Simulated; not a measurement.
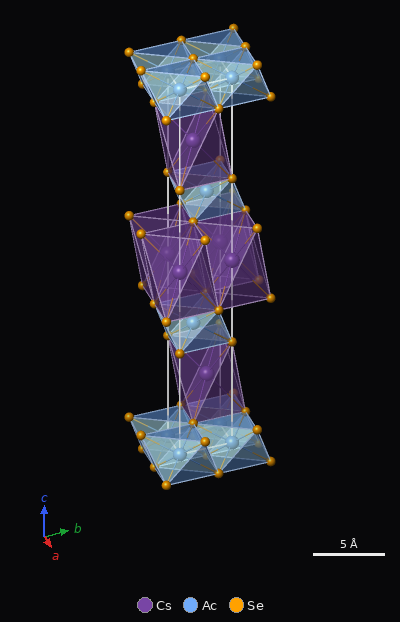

Figure 1. The structure as given in the input (polyhedral view of the cell 3 times as large as that of the calculation, set on its symmetry axes, seen slightly off an axis; polyhedra are completed across the faces of the cell).

**CsAcSe2: geometry relaxation (part 1 of 2)**

System: CsAcSe2 (R-3m, 4 atoms in the cell).
Method: DFT PBEsol, scalar-relativistic, plane waves, PAW, no spin polarisation.

The structure was built on a prototype by a generator; it need not be a known phase. It belongs to a series of runs on one base structure; here: volume 46.318 Å³/atom.

**Input file**
```yaml
crystal:
  lattice:
    - [2.4344260222, 1.4055165192, 9.0245334472]
    - [-2.4344260222, 1.4055165192, 9.0245334472]
    - [0.0, -2.8110330384, 9.0245334472]
  atoms:
    - { symbol: Cs, position: [0.5, 0.5, 0.5] }
    - { symbol: Ac, position: [0.0, 0.0, 0.0] }
    - { symbol: Se, position: [0.2761292464, 0.2761292464, 0.2761292464] }
    - { symbol: Se, position: [0.7238707536, 0.7238707536, 0.7238707536] }
basis:
  ecutwfc: 600
  ecutrho_ratio: 5
kpoints:
  mp_grid: { grid: [4, 4, 4] }
hamiltonian:
  xc: pbesol
scf:
  occupations: { method: gaussian, width: 0.05 }
output:
  forces: true
  stress: true
  eigenvalues: true
relax:
  f_tol: 0.01
  max_steps: 40
  cell: { stress_tol: 0.1, fix: [volume] }
```

Run on 4 threads of an x86-64 CPU, shared host.

Launched with:
```bash
dft run input.yaml --threads 4 --pin off --max-ram 4096MiB --backend cpu --events-out ev --progress --plain --runs-dir out
```

**Output**
```
basis.fft_grid_basis auto: the FFT boxes are laid along the combinations [[1, 0, -1], [0, 1, -1], [0, 0, 1]] of the cell's own vectors, 4.869, 4.869 and 9.452 Å long. The dense box has 45×45×90 points. Along the cell's own vectors, as sized, it would have 90×90×90, 4.00 times as many. Of the 12 symmetry operations that the crystal satisfies within crystal.symmetry.tolerance (time reversal apart; of a slab, those that keep its plane) the dense box along the cell's own vectors carries 12, and the one as laid loses 8 of those. basis.fft_grid_basis: typed keeps the cell's own vectors: state it where this run's energies or levels are differenced outside the engine with another run's, or held beside a run that keeps those vectors.
Engine: dft, x86_64-unknown-linux-gnu
Pseudopotentials: kind: paw
Pseudopotential: Cs, paw, valence charge 9, recommended cutoff 420 eV (normal), Cs.paw
Pseudopotential: Ac, paw, valence charge 21, recommended cutoff 590 eV (normal), Ac.paw
Pseudopotential: Se, paw, valence charge 16, recommended cutoff 420 eV (normal), Se.paw
Functional definition: PBEsol
  exchange = pbesol_x
  correlation = pbesol_c
Crystal: 4 atoms, lattice volume = 185.271 Å³
Basis set: ecut = 600 eV, 6187 PW (Γ), FFT grids on a1−a3, a2−a3, a3, exchange–correlation on 90×90×180 points (8 copies of the dense FFT grid, shifted against one another)
Bands: 38, of which v1, the nominal top of the filled ones, is band 31 counted from 1 (30 counted from 0)
Symmetry: 12 space group operations
Space group: R-3m (ITA 166), of the structure as read, at distance tolerance 5.7e-5 Å
k-points: 13 of 64
Non-local potential: Cs, projectors of the file, l = 0: 3, l = 1: 2, l = 2: 2, l = 3: 2
Non-local potential: Ac, projectors of the file, l = 0: 3, l = 1: 3, l = 2: 3, l = 3: 3
Non-local potential: Se, projectors of the file, l = 0: 2, l = 1: 2, l = 2: 3, l = 3: 1
PAW form: soft (Blöchl's): semilocal exchange-correlation on the pseudo side does not see the compensation charge
PAW frozen core: Cs, regenerated for the run's functional, and the local potential with it (the file was generated under x = pbe(κ = 0.804, μ = 0.2195149727645171), c = pbe(β = 0.06672455060314922))
PAW frozen core: Ac, regenerated for the run's functional, and the local potential with it (the file was generated under x = pbe(κ = 0.804, μ = 0.2195149727645171), c = pbe(β = 0.06672455060314922))
PAW frozen core: Se, regenerated for the run's functional, and the local potential with it (the file was generated under x = pbe(κ = 0.804, μ = 0.2195149727645171), c = pbe(β = 0.06672455060314922))
PAW one-centre angular grid: Cs, 194 points (default); XC on 64 Gauss nodes
PAW one-centre angular grid: Ac, 590 points (default); XC on 64 Gauss nodes
PAW one-centre angular grid: Se, 590 points (default); XC on 64 Gauss nodes
Initial density: superposition of atomic densities (chi_scale 0.1, normalization cell, long waves kept (reshape's long-wave potential 0.15 eV rms))
Initial wavefunctions: pseudopotential atomic-orbital guess
Functional: x = pbesol(κ = 0.804, μ = 0.12345679012345678), c = pbesol(β = 0.046)
SCF iter   1: F=—  HF=-32302.434697 eV  |F-HF|=—  |Δ(HF+E_count)|=         —  Δρ=5.22e-2  dr2=1.04e1  ethr=3.10e-3  ⟨swp⟩=17.8  Hψ=3339  notcnv=0
preconditioner: auto → Resta (q_TF=auto, 2.273 Å⁻¹)  ε∞=3.8  [insulator: Δε(μ)=1.022 eV  Ē_g=7.710 eV  σ=0.050 eV  W_gap=1.00  n_scr=36 (ndim 8)  ℏωp=12.8 eV  f_vac=0.071  D(μ)=0.00/eV (n_scr^D=0)  ε∞_Penn≈3.8]
SCF iter   2: F=—  HF=-32299.479949 eV  |F-HF|=—  |Δ(HF+E_count)|=    2.95e0  Δρ=1.80e-2  dr2=6.72e-1  ethr=3.10e-3  ⟨swp⟩=5.1  Hψ=1372  notcnv=0  defer=28
SCF iter   3: F=—  HF=-32299.181139 eV  |F-HF|=—  |Δ(HF+E_count)|=   2.99e-1  Δρ=9.18e-3  dr2=1.60e-1  ethr=1.08e-3  ⟨swp⟩=3.9  Hψ=992  notcnv=0  defer=30
SCF iter   4: F=—  HF=-32299.137834 eV  |F-HF|=—  |Δ(HF+E_count)|=   4.33e-2  Δρ=2.14e-3  dr2=1.64e-2  ethr=2.57e-4  ⟨swp⟩=4.8  Hψ=940  notcnv=0  defer=30
SCF iter   5: F=—  HF=-32299.142110 eV  |F-HF|=—  |Δ(HF+E_count)|=   4.28e-3  Δρ=7.57e-4  dr2=1.74e-3  ethr=2.65e-5  ⟨swp⟩=3.0  Hψ=872  notcnv=0  defer=30
SCF iter   6: F=—  HF=-32299.144285 eV  |F-HF|=—  |Δ(HF+E_count)|=   2.18e-3  Δρ=1.81e-4  dr2=1.93e-4  ethr=2.81e-6  ⟨swp⟩=2.2  Hψ=645  notcnv=0  defer=30
SCF iter   7: F=—  HF=-32299.144572 eV  |F-HF|=—  |Δ(HF+E_count)|=   2.87e-4  Δρ=5.82e-5  dr2=1.73e-5  ethr=3.11e-7  ⟨swp⟩=2.0  Hψ=653  notcnv=0  defer=30
SCF iter   8: F=—  HF=-32299.144578 eV  |F-HF|=—  |Δ(HF+E_count)|=   6.30e-6  Δρ=1.74e-5  dr2=9.69e-7  ethr=2.79e-8  ⟨swp⟩=2.0  Hψ=673  notcnv=0  defer=30
SCF iter   9: F=—  HF=-32299.144579 eV  |F-HF|=—  |Δ(HF+E_count)|=   1.38e-6  Δρ=4.77e-6  dr2=1.07e-7  ethr=1.61e-10  ⟨swp⟩=19.2  Hψ=3594  notcnv=0
SCF iter  10: F=-32299.144579 eV  HF=-32299.144579 eV  |F-HF|=4.50e-9  |Δ(HF+E_count)|=   9.36e-8  Δρ=1.08e-6  dr2=4.14e-9  ethr=1.61e-10  ⟨swp⟩=5.8  Hψ=1849  notcnv=0
SCF 1 converged in 10 iterations: F = -32299.144579 eV  dr2 = 4.14e-9
  greatest PAW one-centre occupation: 1.000 electrons in one spin orbital (limit 2), on the Se atom at site 3 (counted from 0), in its partial waves of l = 2
relax step   1: F+E_penalty+E_count = -32299.14457932 eV  Δ(F+E_penalty+E_count) = +0.000e0 eV  max|allowed force component| = 1.381e-1 eV/Å  Δτ_max = 0.0000 Å  P = -3.794 GPa  Ω = 185.271 Å³  fix = [volume]  reactions: volume -3.794 GPa  (10 SCF iters, dr2 threshold 1.00e-7 eV, accepted)
Basis set: ecut = 600 eV, 6163 PW (Γ), FFT grids on a1−a3, a2−a3, a3, exchange–correlation on 90×90×180 points (8 copies of the dense FFT grid, shifted against one another)
Initial density: handed on by an earlier stage of this run
Initial wavefunctions: those handed on with the density
iter 1 solved again at ethr=3.17e-5 eV; its pass at ethr=3.10e-3 eV (dr2=1.96e-2 eV) is discarded
SCF iter   1: F=—  HF=-32299.157724 eV  |F-HF|=—  |Δ(HF+E_count)|=         —  Δρ=3.51e-3  dr2=1.97e-2  ethr=3.17e-5  ⟨swp⟩=1.6  Hψ=2827  notcnv=0
preconditioner: auto → Resta (q_TF=auto, 2.273 Å⁻¹)  ε∞=2.8  [insulator: Δε(μ)=2.022 eV  Ē_g=10.842 eV  σ=0.050 eV  W_gap=1.00  n_scr=36 (ndim 8)  ℏωp=14.4 eV  f_vac=0.158  D(μ)=0.00/eV (n_scr^D=0)  ε∞_Penn≈2.8]
SCF iter   2: F=—  HF=-32299.150829 eV  |F-HF|=—  |Δ(HF+E_count)|=   6.90e-3  Δρ=1.32e-3  dr2=2.06e-3  ethr=3.17e-5  ⟨swp⟩=2.0  Hψ=718  notcnv=0
SCF iter   3: F=—  HF=-32299.150142 eV  |F-HF|=—  |Δ(HF+E_count)|=   6.87e-4  Δρ=2.56e-4  dr2=8.69e-5  ethr=3.33e-6  ⟨swp⟩=2.0  Hψ=866  notcnv=0
SCF iter   4: F=—  HF=-32299.150191 eV  |F-HF|=—  |Δ(HF+E_count)|=   4.92e-5  Δρ=7.95e-5  dr2=8.93e-6  ethr=1.40e-7  ⟨swp⟩=2.0  Hψ=832  notcnv=0
SCF iter   5: F=—  HF=-32299.150198 eV  |F-HF|=—  |Δ(HF+E_count)|=   6.74e-6  Δρ=2.04e-5  dr2=1.46e-6  ethr=1.44e-8  ⟨swp⟩=2.0  Hψ=832  notcnv=0
SCF iter   6: F=-32299.150197 eV  HF=-32299.150197 eV  |F-HF|=9.22e-8  |Δ(HF+E_count)|=   5.88e-7  Δρ=5.78e-6  dr2=1.11e-7  ethr=6.45e-10  ⟨swp⟩=9.2  Hψ=2530  notcnv=0
SCF 2 converged in 6 iterations: F = -32299.150197 eV  dr2 = 1.11e-7
relax step   2: F+E_penalty+E_count = -32299.15019734 eV  Δ(F+E_penalty+E_count) = -5.618e-3 eV  max|allowed force component| = 1.958e-2 eV/Å  Δτ_max = 0.0431 Å  P = -4.039 GPa  Ω = 185.271 Å³  energy of the carried Pulay correction = +4.627e-19 eV  fix = [volume]  reactions: volume -4.039 GPa  (6 SCF iters, dr2 threshold 4.00e-7 eV, accepted)
Basis set: ecut = 600 eV, 6175 PW (Γ), FFT grids on a1−a3, a2−a3, a3, exchange–correlation on 90×90×180 points (8 copies of the dense FFT grid, shifted against one another)
iter 1 solved again at ethr=6.07e-7 eV; its pass at ethr=3.10e-3 eV (dr2=3.76e-4 eV) is discarded
SCF iter   1: F=—  HF=-32299.150557 eV  |F-HF|=—  |Δ(HF+E_count)|=         —  Δρ=4.84e-4  dr2=3.86e-4  ethr=6.07e-7  ⟨swp⟩=2.1  Hψ=2747  notcnv=0
preconditioner: auto → Resta (q_TF=auto, 2.273 Å⁻¹)  ε∞=2.8  [insulator: Δε(μ)=2.014 eV  Ē_g=10.840 eV  σ=0.050 eV  W_gap=1.00  n_scr=36 (ndim 8)  ℏωp=14.4 eV  f_vac=0.156  D(μ)=0.00/eV (n_scr^D=0)  ε∞_Penn≈2.8]
SCF iter   2: F=—  HF=-32299.150426 eV  |F-HF|=—  |Δ(HF+E_count)|=   1.31e-4  Δρ=1.80e-4  dr2=3.76e-5  ethr=6.07e-7  ⟨swp⟩=2.0  Hψ=637  notcnv=0
SCF iter   3: F=—  HF=-32299.150415 eV  |F-HF|=—  |Δ(HF+E_count)|=   1.11e-5  Δρ=3.96e-5  dr2=2.12e-6  ethr=6.06e-8  ⟨swp⟩=2.0  Hψ=815  notcnv=0
SCF iter   4: F=—  HF=-32299.150394 eV  |F-HF|=—  |Δ(HF+E_count)|=   2.03e-5  Δρ=1.20e-5  dr2=2.27e-7  ethr=3.42e-9  ⟨swp⟩=2.0  Hψ=832  notcnv=0
SCF iter   5: F=—  HF=-32299.150395 eV  |F-HF|=—  |Δ(HF+E_count)|=   1.28e-7  Δρ=2.98e-6  dr2=3.29e-8  ethr=3.66e-10  ⟨swp⟩=2.0  Hψ=832  notcnv=0
SCF iter   6: F=-32299.150395 eV  HF=-32299.150395 eV  |F-HF|=2.23e-9  |Δ(HF+E_count)|=   1.13e-8  Δρ=1.03e-6  dr2=3.19e-9  ethr=3.86e-11  ⟨swp⟩=7.1  Hψ=2067  notcnv=0
SCF 3 converged in 6 iterations: F = -32299.150395 eV  dr2 = 3.19e-9
relax step   3: F+E_penalty+E_count = -32299.15039461 eV  Δ(F+E_penalty+E_count) = -1.973e-4 eV  max|allowed force component| = 1.920e-3 eV/Å  Δτ_max = 0.0059 Å  P = -4.010 GPa  Ω = 185.271 Å³  energy of the carried Pulay correction = -2.314e-19 eV  fix = [volume]  reactions: volume -4.010 GPa  (6 SCF iters, dr2 threshold 2.40e-8 eV, accepted)
Initial wavefunctions: pseudopotential atomic-orbital guess (no wavefunctions were taken with the density)
iter 1 solved again at ethr=7.86e-8 eV; its pass at ethr=3.10e-3 eV (dr2=4.87e-5 eV) is discarded
SCF iter   1: F=—  HF=-32299.150190 eV  |F-HF|=—  |Δ(HF+E_count)|=         —  Δρ=4.17e-5  dr2=8.94e-8  ethr=7.86e-8  ⟨swp⟩=5.1  Hψ=4345  notcnv=0
preconditioner: auto → Resta (q_TF=auto, 2.273 Å⁻¹)  ε∞=2.8  [insulator: Δε(μ)=2.016 eV  Ē_g=10.841 eV  σ=0.050 eV  W_gap=1.00  n_scr=36 (ndim 8)  ℏωp=14.4 eV  f_vac=0.156  D(μ)=0.00/eV (n_scr^D=0)  ε∞_Penn≈2.8]
SCF iter   2: F=—  HF=-32299.150340 eV  |F-HF|=—  |Δ(HF+E_count)|=   1.50e-4  Δρ=2.10e-5  dr2=1.73e-8  ethr=1.44e-10  ⟨swp⟩=3.3  Hψ=911  notcnv=0
SCF iter   3: F=—  HF=-32299.150384 eV  |F-HF|=—  |Δ(HF+E_count)|=   4.40e-5  Δρ=9.50e-6  dr2=5.63e-9  ethr=2.80e-11  ⟨swp⟩=2.3  Hψ=688  notcnv=0
SCF iter   4: F=—  HF=-32299.150395 eV  |F-HF|=—  |Δ(HF+E_count)|=   1.10e-5  Δρ=9.41e-7  dr2=6.77e-10  ethr=9.08e-12  ⟨swp⟩=2.3  Hψ=833  notcnv=0
SCF iter   5: F=—  HF=-32299.150395 eV  |F-HF|=—  |Δ(HF+E_count)|=   9.41e-8  Δρ=1.91e-7  dr2=1.63e-10  ethr=1.00e-12  ⟨swp⟩=8.6  Hψ=2359  notcnv=0
SCF iter   6: F=-32299.150395 eV  HF=-32299.150395 eV  |F-HF|=2.26e-10  |Δ(HF+E_count)|=   1.45e-9  Δρ=7.14e-8  dr2=2.22e-11  ethr=1.00e-12  ⟨swp⟩=4.0  Hψ=1482  notcnv=0
SCF 4 converged in 6 iterations: F = -32299.150395 eV  dr2 = 2.22e-11
relax step   4: F+E_penalty+E_count = -32299.15039480 eV  Δ(F+E_penalty+E_count) = -1.912e-7 eV  max|allowed force component| = 1.978e-3 eV/Å  Δτ_max = 0.0000 Å  P = -4.010 GPa  Ω = 185.271 Å³  fix = [volume]  reactions: volume -4.010 GPa  stress off target by 9.56e-3 GPa on what of the cell is left free  SCF on the basis re-selected at this cell (its energy is not comparable with the rows above)  (6 SCF iters)
```

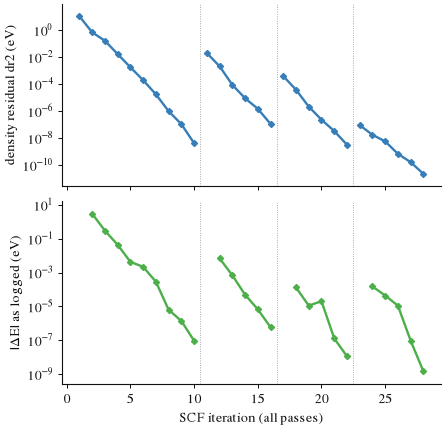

Figure 2. Convergence of the self-consistent field: density residual dr2 and size of the energy change against the SCF iteration. The dotted lines part the SCF passes of the relaxation: geometry steps, rejected trials and re-solves on a re-selected basis. The passes take 10, 6, 6 and 6 iterations.

A run of the PBEsol fixed-volume relaxation behind this (4 atoms in its input) needed 18 s of wall time on 4 threads (processor not recorded). The program was a development build.
